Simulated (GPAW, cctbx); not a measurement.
## Bonding in MgTl as X-rays see it

Aim: compute the bonding part of the density of MgTl, find which reflections carry it, and see how it biases an ordinary refinement.

The structure was built from the caesium chloride structure type, with a starting volume within about 10 % of a database entry's, and then relaxed; it need not be the stable form. All numbers below are calculated.

### 1. Find the equilibrium geometry

The density hangs on the geometry, so cell and atoms are relaxed first, with the symmetry held. The cutoff is set higher than for the density because stress converges slowly with plane waves.

Settings: GPAW 26.7.0, PBE, 570 eV, 5×5×5 k-points, Fermi–Dirac width 0.1 eV, BFGS to 0.03 eV/Å.

```text
cell
1.0
     3.685237028    0.000000000    0.000000000
     0.000000000    3.685237028    0.000000000
     0.000000000    0.000000000    3.685237028
Mg Tl
1 1
Direct
0.000000000 0.000000000 0.000000000
0.500000000 0.500000000 0.500000000
```

```console
$ OMP_NUM_THREADS=1 mpirun -n 4 gpaw python run.py > gpaw.log
```

```text
BFGS:    0       -4.230599        0.011665
cell  3.6852 3.6852 3.6852  90.00 90.00 90.00
volume 50.049 A^3, largest force 0.000 eV/A, largest stress 0.07 GPa
```

The starting cell already met the threshold. After 0 steps the volume has changed by 0.0 % and the energy by 0.000 eV; the largest stress left is 0.07 GPa. It took 7.1 s on 4 cores of Arm Neoverse N1 (shared host), peak memory 0.6 GiB.

Relaxed structure: Pm-3m (no. 221), a = 3.6852 Å, b = 3.6852 Å, c = 3.6852 Å, α = 90.00°, β = 90.00°, γ = 90.00°.

| atom | mult. | x | y | z |
| --- | --- | --- | --- | --- |
| Tl1 | 1 | 1/2 | 1/2 | 1/2 |
| Mg1 | 1 | 0 | 0 | 0 |

### 2. The all-electron density

X-rays see the whole electron density, so the PAW density is rebuilt with its core regions. Subtracting spherical free atoms from the same code cancels the cores and leaves the deformation density Δρ, the part due to bonding.

Settings: PBE, 450 eV, 6×6×6 k-points, Fermi–Dirac width 0.1 eV; primitive cell of 2 atoms.

```console
$ OMP_NUM_THREADS=1 mpirun -n 4 gpaw python run.py > gpaw.log
```

```text
|iter:   1|       0s |   -4.270224 | -0.10 |       |
|iter:   2|       0s |   -4.258184 | -2.31 | -1.45 |
|iter:   3|       0s |   -4.188271 | -2.10 | -1.48 |
...
|iter:   6|       1s |   -4.189352c| -5.44 | -3.53 |
|iter:   7|       2s |   -4.189354c| -6.78 | -4.23c|
|iter:   8|       2s |   -4.189354c| -7.52c| -4.92c|
```

```text
grid (40, 40, 40)  electrons 93.000  moved by bonding 0.313 e
deformation density beyond 0.5 A of the nuclei: max 0.016, min -0.035 e/A^3
atom        x       y       z   Voronoi charge  moment
Tl1    0.5000  0.5000  0.5000     -0.121       0.00
Mg2    0.0000  0.0000  0.0000      0.121       0.00
mean inner potential of superposed free atoms 16.768 V
total magnetic moment 0.000 muB
```

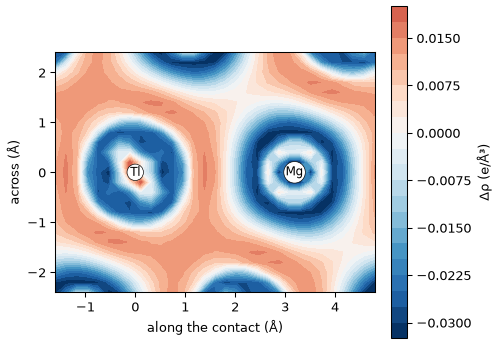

Deformation density in a plane through the shortest contact of the Tl atom at the origin; red gains electrons, blue loses them.

Tl gains most (-0.12 e) and Mg loses most (+0.12 e), as electronegativity suggests. Along the shortest contact from the Tl atom at the map's origin, Tl–Mg at 3.19 Å, Δρ is +0.01 e/Å³ at the midpoint: little piles up between the atoms, as is usual in a metallic crystal, which this run finds. Point values carry grid noise of about 0.01 e/Å³. The run needed 8 iterations, 7.8 s.

### 3. From the density to structure factors

The Fourier components of Δρ, added to those of the free atoms, give the static X-ray structure factors; the Mott–Bethe relation turns them into the Fourier components V of the potential that fast electrons feel.

```text
static structure factors of the conventional cell: F in electrons, V (Mott-Bethe) in volts
   h  k  l      d  |F| table  |F| free   |F| DFT   change   |V| free  |V| DFT  change %
   0  1  0  3.6852    64.300    64.250    64.333    0.083     5.908    5.805     -1.7
   0  1  1  2.6058    78.349    78.317    78.156   -0.161     9.131    9.231      1.1
   1  1  1  2.1277    57.731    57.718    57.672   -0.047     4.677    4.697      0.4
   0  2  0  1.8426    70.943    70.883    70.842   -0.041     6.877    6.890      0.2
   0  2  1  1.6481    53.313    53.306    53.280   -0.026     3.904    3.910      0.2
   1  2  1  1.5045    65.655    65.592    65.633    0.041     5.681    5.673     -0.1
   0  2  2  1.3029    61.516    61.456    61.500    0.044     4.904    4.897     -0.1
   1  2  2  1.2284    47.523    47.518    47.532    0.014     2.969    2.967     -0.1
   0  3  0  1.2284    47.523    47.518    47.528    0.010     2.969    2.967     -0.0
   0  3  1  1.1654    58.125    58.073    58.098    0.024     4.344    4.341     -0.1
   1  3  1  1.1111    45.446    45.444    45.459    0.015     2.663    2.662     -0.1
   2  2  2  1.0638    55.270    55.230    55.243    0.013     3.915    3.913     -0.0
   0  3  2  1.0221    43.696    43.695    43.710    0.015     2.421    2.420     -0.1
   1  3  2  0.9849    52.820    52.790    52.795    0.005     3.572    3.572     -0.0
```

The largest X-ray change is -0.16 e on 011, 0.2 % of |F|. For electrons V goes as (Z − F)/g², so a change of F counts against Z − F, which is small at low angle and wherever the atoms' terms cancel: |V| of 010 moves by -1.7 % (5.91 to 5.80 V) against +0.1 % in |F|. The last three rows change by 0.01 e or less, against 0.16 e at the top: the effect is concentrated at low angle. The tabulated Hartree–Fock atoms differ from the free DFT atoms by up to 0.06 e, so the choice of reference atom matters too.

### 4. The functional ladder

The same geometry is run with other functionals, to see whether the bonding signal is larger than the spread between approximations. Free atoms are LDA for LDA and PBE otherwise; meta-GGAs and hybrids keep PBE cores. Any other changed setting is in the row's label.

```csv
run,ΔF 011 (e),ΔF 010 (e),ΔF 111 (e),q(Tl) (e),moved (e),time
PBE,-0.161,+0.083,-0.047,-0.121,0.313,7.8 s
LDA,-0.158,+0.091,-0.052,-0.133,0.311,7.3 s
revPBE,-0.162,+0.089,-0.044,-0.125,0.324,7.9 s
r2SCAN,-0.162,+0.117,-0.044,-0.156,0.357,14 s
PBE 300 eV,-0.166,+0.079,-0.051,-0.120,0.350,6.6 s
PBE 650 eV,-0.160,+0.083,-0.046,-0.121,0.313,11 s
PBE 2×2×2,-0.168,+0.082,-0.059,-0.122,0.320,6.7 s
PBE 150 eV (unsound),-0.233,+0.049,-0.140,-0.114,0.447,5.8 s
```

At the base's settings ΔF(011) spans -0.162 to -0.158 e, a spread of 2 % of the PBE value; over the three listed reflections the spread is at most 41 %, so the sign holds and the size hangs on the functional. The run marked unsound (cutoff far too low) misses ΔF(011) by 0.072 e. Times are from shared hosts.

### 5. Refining ordinary atoms against data with bonding

Routine crystallography fits spherical atoms. To see the bias, intensities are simulated from tabulated atoms plus the DFT change ΔF, so that bonding alone can misfit (1742 reflections of the full sphere, merged to the counts below, to 0.5 Å, 1 % proportional noise plus counting noise, assumed isotropic U as listed, Δρ smeared by the mean U) and refined with cctbx over different ranges.

| range | data | R1 | GooF | U Tl1 (true 0.0038) | U Mg1 (true 0.0074) | largest shift (Å) | Δρ max, min (e/Å³) |
| --- | --- | --- | --- | --- | --- | --- | --- |
| all data | 68 | 0.0014 | 0.97 | 0.0038 | 0.0073 | 0.0000 | 0.14, -0.16 |
| low resolution, d > 0.84 | 20 | 0.0015 | 1.10 | 0.0038 | 0.0074 | 0.0000 | 0.06, -0.09 |
| high order, d < 0.75 | 44 | 0.0013 | 0.91 | 0.0038 | 0.0073 | 0.0000 | 0.15, -0.12 |
| occupancies free, d > 0.7 | 30 | 0.0014 | 1.03 | 0.0038 | 0.0078 | 0.0000 | 0.07, -0.13 |

With all data GooF is 0.97, so at this noise the bonding hardly shows; the top residual peak, near noise level, lies 0.54 Å from Mg and 2.65 Å from Tl. No U is off by more than 3 s.u. at low resolution. Symmetry fixes every coordinate, so the shifts are zero by construction. With Tl1 held at 1 and the scale free, the other occupancies refine to Mg1 1.008(0.006), within three s.u. of full.

### 6. Answer

Bonding moves 0.31 e in the primitive cell of MgTl and changes the structure factors of the conventional cell in the table above by at most 0.16 e (011, 0.2 %). The shortest bond, Tl–Mg, has Δρ = +0.01 e/Å³ at its midpoint, with no localised bond charge. At the base's settings ΔF(011) spans -0.162 to -0.158 e, a spread of 2 % of the PBE value; over the three listed reflections the spread is at most 41 %, so the sign holds and the size hangs on the functional. With all data GooF is 0.97, so at this noise the bonding hardly shows. Limits: static density, frozen cores, no spin–orbit coupling.

[Outputs are excerpts: Python notices, other lines and further rows are left out; steps that failed or that the build refused (PBEsol, TPSS) are not shown.]

[Logs are printed without paths, hosts, clocks, repeated set-up lines and the standing remarks that a program may print on its own settings, such as how far it seeks lower states.]
